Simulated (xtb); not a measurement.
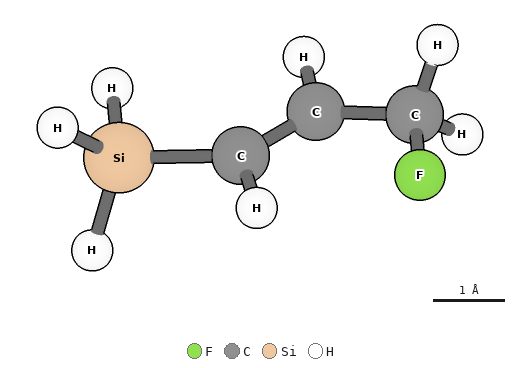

**Figure 1.** The starting structure (ball-and-stick view, seen at a tilt).

# Geometry relaxation of C₃H₇FSi (part 1 of 3)

The run: geometry relaxation of C₃H₇FSi, SMILES FCC=C[SiH3]. Method and program: GFN2-xTB (xtb 6.7.1).

The geometry: force field.

The program's output
```
* xtb version 6.7.1
   ID    Z sym.   atoms
    1    9 F      1
    2    6 C      2-4
    3   14 Si     5
    4    1 H      6-12

           -------------------------------------------------
          |                Calculation Setup                |
           -------------------------------------------------

          program call               : xtb input.xyz --opt --json --gfn 2 -I xtb.inp --parallel 1
          coordinate file            : input.xyz
          omp threads                :                     1

           -------------------------------------------------
          |                 G F N 2 - x T B                 |
           -------------------------------------------------

      * Hamiltonian:
        H0-scaling (s, p, d)           1.850000    2.230000    2.230000
        zeta-weighting                 0.500000
      * Dispersion:
        s8                             2.700000
        a1                             0.520000
        a2                             5.000000
        s9                             5.000000
      * Repulsion:
        kExp                           1.500000    1.000000
        rExp                           1.000000
      * Coulomb:
        alpha                          2.000000
        third order                    shell-resolved
        anisotropic                    true
        a3                             3.000000
        a5                             4.000000
        cn-shift                       1.200000
        cn-exp                         4.000000
        max-rad                        5.000000

          ...................................................
          :                      SETUP                      :
          :.................................................:
          :  # basis functions                  33          :
          :  # atomic orbitals                  32          :
          :  # shells                           18          :
          :  # electrons                        30          :
          :  max. iterations                   250          :
          :  Hamiltonian                  GFN2-xTB          :
          :  restarted?                      false          :
          :  GBSA solvation                  false          :
          :  PC potential                    false          :
          :  electronic temp.          300.0000000     K    :
          :  accuracy                    1.0000000          :
          :  -> integral cutoff          0.2500000E+02      :
          :  -> integral neglect         0.1000000E-07      :
          :  -> SCF convergence          0.1000000E-05 Eh   :
          :  -> wf. convergence          0.1000000E-03 e    :
          :  Broyden damping             0.4000000          :
          :  net charge                          0          :
          :  unpaired electrons                  0          :
          ...................................................

 iter      E             dE          RMSdq      gap      omega  full diag
   1    -16.5156875 -0.165157E+02  0.513E+00    4.74       0.0  T
   2    -16.5894602 -0.737727E-01  0.250E+00    4.50       1.0  T
   3    -16.5860965  0.336372E-02  0.177E+00    4.64       1.0  T
   4    -16.5949359 -0.883944E-02  0.953E-01    4.51       1.0  T
   5    -16.5957058 -0.769866E-03  0.464E-01    4.61       1.0  T
   6    -16.5962492 -0.543393E-03  0.224E-01    4.57       1.0  T
   7    -16.5962909 -0.416598E-04  0.680E-02    4.57       1.0  T
   8    -16.5962912 -0.329659E-06  0.307E-02    4.58       1.0  T
   9    -16.5962922 -0.102952E-05  0.553E-03    4.58       5.2  T
  10    -16.5962923 -0.553286E-07  0.206E-03    4.58      14.0  T
  11    -16.5962923 -0.104164E-07  0.331E-04    4.58      87.1  T
  12    -16.5962923 -0.199876E-09  0.965E-05    4.58     299.2  T

   *** convergence criteria satisfied after 12 iterations ***

         #    Occupation            Energy/Eh            Energy/eV
      -------------------------------------------------------------
         1        2.0000           -0.8225513             -22.3828
       ...           ...                  ...                  ...
         9        2.0000           -0.4646148             -12.6428
        10        2.0000           -0.4628056             -12.5936
        11        2.0000           -0.4556251             -12.3982
        12        2.0000           -0.4351919             -11.8422
        13        2.0000           -0.4231423             -11.5143
        14        2.0000           -0.4067772             -11.0690
        15        2.0000           -0.4052962             -11.0287 (HOMO)
        16                         -0.2371000              -6.4518 (LUMO)
        17                         -0.1796119              -4.8875
        18                         -0.1691295              -4.6022
        19                         -0.1529934              -4.1632
        20                         -0.0721644              -1.9637
       ...                                ...                  ...
        32                          0.7035652              19.1450
      -------------------------------------------------------------
                  HL-Gap            0.1681962 Eh            4.5769 eV
             Fermi-level           -0.3211981 Eh           -8.7402 eV

 SCC (total)                   0 d,  0 h,  0 min,  0.005 sec
 SCC setup                      ...        0 min,  0.000 sec (  1.507%)
 Dispersion                     ...        0 min,  0.000 sec (  1.045%)
 classical contributions        ...        0 min,  0.000 sec (  0.354%)
 integral evaluation            ...        0 min,  0.001 sec ( 14.052%)
 iterations                     ...        0 min,  0.003 sec ( 54.582%)
 molecular gradient             ...        0 min,  0.001 sec ( 27.198%)
 printout                       ...        0 min,  0.000 sec (  1.085%)

         :::::::::::::::::::::::::::::::::::::::::::::::::::::
         ::                     SUMMARY                     ::
         :::::::::::::::::::::::::::::::::::::::::::::::::::::
         :: total energy             -16.404396556910 Eh    ::
         :: gradient norm              0.105648309612 Eh/a0 ::
         :: HOMO-LUMO gap              4.576851331935 eV    ::
         ::.................................................::
         :: SCC energy               -16.596289554330 Eh    ::
         :: -> isotropic ES            0.023459663748 Eh    ::
         :: -> anisotropic ES          0.003348021740 Eh    ::
         :: -> anisotropic XC          0.001329985969 Eh    ::
         :: -> dispersion             -0.006621735154 Eh    ::
         :: repulsion energy           0.191892997420 Eh    ::
         :: add. restraining           0.000000000000 Eh    ::
         :: total charge              -0.000000000000 e     ::
         :::::::::::::::::::::::::::::::::::::::::::::::::::::

      -----------------------------------------------------------
     |                   =====================                   |
     |                        A N C O P T                        |
     |                   =====================                   |
     |               Approximate Normal Coordinate               |
     |                Rational Function Optimizer                |
      -----------------------------------------------------------
      -----------------------------------------------------------
     |                   =====================                   |
     |                        A N C O P T                        |
     |                   =====================                   |
     |               Approximate Normal Coordinate               |
     |                Rational Function Optimizer                |
      -----------------------------------------------------------

          ...................................................
          :                      SETUP                      :
          :.................................................:
          :   optimization level            normal          :
          :   max. optcycles                   200          :
          :   ANC micro-cycles                  20          :
          :   degrees of freedom                30          :
          :.................................................:
          :   RF solver                   davidson          :
          :   write xtbopt.log                true          :
          :   linear?                        false          :
          :   energy convergence         0.5000000E-05 Eh   :
          :   grad. convergence          0.1000000E-02 Eh/α :
          :   maxmium RF displ.          1.0000000          :
          :   Hlow (freq-cutoff)         0.1000000E-01      :
          :   Hmax (freq-cutoff)         5.0000000          :
          :   S6 in model hess.         20.0000000          :
          ...................................................

generating ANC from exact Hessian ...
Using Lindh-Hessian (1995)
 Shifting diagonal of input Hessian by    7.7058908251826383E-003
 Lowest  eigenvalues of input Hessian
    0.000000    0.000000    0.000000    0.000000    0.000000    0.000000
    0.010000    0.011282    0.014645    0.019160    0.024055    0.024305
    0.027955    0.032663    0.037018    0.041868    0.059687    0.073726
 Highest eigenvalues
    0.843173    1.112351    1.143497    1.310235    1.783243    1.888498

........................................................................
.............................. CYCLE    1 ..............................
........................................................................

 iter      E             dE          RMSdq      gap      omega  full diag
   1    -16.5962923 -0.165963E+02  0.631E-05    4.58       0.0  T
   2    -16.5962923 -0.935074E-11  0.244E-05    4.58    1181.7  T
   3    -16.5962923 -0.171241E-11  0.203E-05    4.58    1425.5  T
     SCC iter.                  ...        0 min,  0.001 sec
     gradient                   ...        0 min,  0.001 sec
 * total energy  :   -16.4043966 Eh     change       -0.2971845E-10 Eh
   gradient norm :     0.1056482 Eh/α   predicted     0.0000000E+00 (-100.00%)
   displ. norm   :     0.1908460 α      lambda       -0.1196402E-01
   maximum displ.:     0.0658246 α      in ANC's #5, #16, #4, ...

........................................................................
.............................. CYCLE    2 ..............................
........................................................................

 iter      E             dE          RMSdq      gap      omega  full diag
   1    -16.5966988 -0.165967E+02  0.440E-01    4.61       0.0  T
   2    -16.5967493 -0.505005E-04  0.274E-01    4.62       1.0  T
   3    -16.5967078  0.414577E-04  0.942E-02    4.61       1.0  T
   4    -16.5967474 -0.395327E-04  0.511E-02    4.62       1.0  T
   5    -16.5967634 -0.159809E-04  0.166E-02    4.62       1.7  T
   6    -16.5967635 -0.150978E-06  0.588E-03    4.62       4.9  T
   7    -16.5967635 -0.105939E-07  0.214E-03    4.62      13.5  T
   8    -16.5967635 -0.391528E-08  0.605E-04    4.62      47.7  T
   9    -16.5967635 -0.494630E-09  0.503E-04    4.62      57.4  T
     SCC iter.                  ...        0 min,  0.002 sec
     gradient                   ...        0 min,  0.001 sec
 * total energy  :   -16.4122886 Eh     change       -0.7892006E-02 Eh
   gradient norm :     0.0432868 Eh/α   predicted    -0.6199891E-02 ( -21.44%)
   displ. norm   :     0.1187569 α      lambda       -0.2751342E-02
   maximum displ.:     0.0690825 α      in ANC's #5, #28, #3, ...

........................................................................
.............................. CYCLE    3 ..............................
........................................................................

 iter      E             dE          RMSdq      gap      omega  full diag
   1    -16.5981621 -0.165982E+02  0.218E-01    4.62       0.0  T
   2    -16.5981838 -0.216174E-04  0.139E-01    4.62       1.0  T
   3    -16.5981589  0.248930E-04  0.695E-02    4.61       1.0  T
   4    -16.5981876 -0.286834E-04  0.287E-02    4.62       1.0  T
   5    -16.5981906 -0.301607E-05  0.107E-02    4.62       2.7  T
   6    -16.5981907 -0.137474E-06  0.381E-03    4.62       7.6  T
   7    -16.5981907 -0.334783E-08  0.681E-04    4.62      42.4  T
   8    -16.5981907 -0.179189E-08  0.423E-04    4.62      68.2  T
     SCC iter.                  ...        0 min,  0.001 sec
     gradient                   ...        0 min,  0.001 sec
 * total energy  :   -16.4137511 Eh     change       -0.1462492E-02 Eh
   gradient norm :     0.0101034 Eh/α   predicted    -0.1395072E-02 (  -4.61%)
   displ. norm   :     0.0517560 α      lambda       -0.1839406E-03
   maximum displ.:     0.0263339 α      in ANC's #3, #4, #8, ...

........................................................................
.............................. CYCLE    4 ..............................
........................................................................

 iter      E             dE          RMSdq      gap      omega  full diag
   1    -16.5977478 -0.165977E+02  0.868E-02    4.62       0.0  T
   2    -16.5977494 -0.159020E-05  0.535E-02    4.62       1.0  T
   3    -16.5977473  0.202784E-05  0.180E-02    4.62       1.6  T
   4    -16.5977495 -0.218189E-05  0.743E-03    4.62       3.9  T
   5    -16.5977498 -0.262232E-06  0.329E-03    4.62       8.8  T
   6    -16.5977498 -0.111558E-07  0.929E-04    4.62      31.1  T
   7    -16.5977498 -0.405976E-09  0.315E-04    4.62      91.6  T
     SCC iter.                  ...        0 min,  0.001 sec
     gradient                   ...        0 min,  0.001 sec
 * total energy  :   -16.4138517 Eh     change       -0.1006156E-03 Eh
   gradient norm :     0.0049532 Eh/α   predicted    -0.9221507E-04 (  -8.35%)
   displ. norm   :     0.0384623 α      lambda       -0.6082413E-04
   maximum displ.:     0.0282156 α      in ANC's #3, #1, #10, ...

........................................................................
.............................. CYCLE    5 ..............................
........................................................................

 iter      E             dE          RMSdq      gap      omega  full diag
   1    -16.5977306 -0.165977E+02  0.456E-02    4.62       0.0  T
   2    -16.5977312 -0.628494E-06  0.288E-02    4.62       1.0  T
   3    -16.5977311  0.127807E-06  0.651E-03    4.62       4.4  T
   4    -16.5977312 -0.118033E-06  0.422E-03    4.62       6.8  T
   5    -16.5977313 -0.974038E-07  0.188E-03    4.62      15.3  T
   6    -16.5977313 -0.809416E-08  0.576E-04    4.62      50.1  T
   7    -16.5977313 -0.961577E-10  0.302E-04    4.62      95.7  T
     SCC iter.                  ...        0 min,  0.001 sec
     gradient                   ...        0 min,  0.001 sec
 * total energy  :   -16.4138818 Eh     change       -0.3010538E-04 Eh
   gradient norm :     0.0014068 Eh/α   predicted    -0.3045814E-04 (   1.17%)
   displ. norm   :     0.0235633 α      lambda       -0.6507674E-05
   maximum displ.:     0.0177548 α      in ANC's #3, #2, #5, ...

........................................................................
.............................. CYCLE    6 ..............................
........................................................................

 iter      E             dE          RMSdq      gap      omega  full diag
   1    -16.5980839 -0.165981E+02  0.299E-02    4.62       0.0  T
   2    -16.5980840 -0.336535E-07  0.202E-02    4.62       1.4  T
   3    -16.5980839  0.634088E-07  0.400E-03    4.62       7.2  T
   4    -16.5980840 -0.789743E-07  0.203E-03    4.62      14.2  T
   5    -16.5980840 -0.578143E-08  0.487E-04    4.62      59.3  T
   6    -16.5980840 -0.127846E-08  0.216E-04    4.62     133.4  T
     SCC iter.                  ...        0 min,  0.001 sec
     gradient                   ...        0 min,  0.001 sec
 * total energy  :   -16.4138871 Eh     change       -0.5373268E-05 Eh
   gradient norm :     0.0007985 Eh/α   predicted    -0.3254049E-05 ( -39.44%)
   displ. norm   :     0.0151938 α      lambda       -0.1598407E-05
   maximum displ.:     0.0108139 α      in ANC's #3, #1, #2, ...

........................................................................
.............................. CYCLE    7 ..............................
........................................................................

 iter      E             dE          RMSdq      gap      omega  full diag
   1    -16.5980373 -0.165980E+02  0.104E-02    4.62       0.0  T
   2    -16.5980373 -0.871335E-08  0.644E-03    4.62       4.5  T
   3    -16.5980373  0.142126E-09  0.108E-03    4.62      26.8  T
   4    -16.5980373 -0.137211E-08  0.681E-04    4.62      42.4  T
   5    -16.5980373 -0.109680E-08  0.353E-04    4.62      81.9  T
     SCC iter.                  ...        0 min,  0.001 sec
     gradient                   ...        0 min,  0.001 sec
 * total energy  :   -16.4138885 Eh     change       -0.1343851E-05 Eh
   gradient norm :     0.0003093 Eh/α   predicted    -0.7972989E-06 ( -40.67%)
   displ. norm   :     0.0082611 α      lambda       -0.3357107E-06
   maximum displ.:     0.0050973 α      in ANC's #1, #3, #4, ...

   *** GEOMETRY OPTIMIZATION CONVERGED AFTER 7 ITERATIONS ***

------------------------------------------------------------------------
 total energy gain   :        -0.0094919 Eh       -5.9563 kcal/mol
 total RMSD          :         0.0858219 a0        0.0454 Å
 total power (kW/mol):        -3.5601534 (step)-1028.7432 (real)
------------------------------------------------------------------------
```

Timing: the xtb run behind this (12 atoms in its input) needed 0.06 s (wall time) on one thread of AMD EPYC 9R45 (Zen 5). The command was `xtb input.xyz --opt --json --gfn 2 -I xtb.inp --parallel 1 > input.out 2> xtb.err`. The host was shared with other jobs.
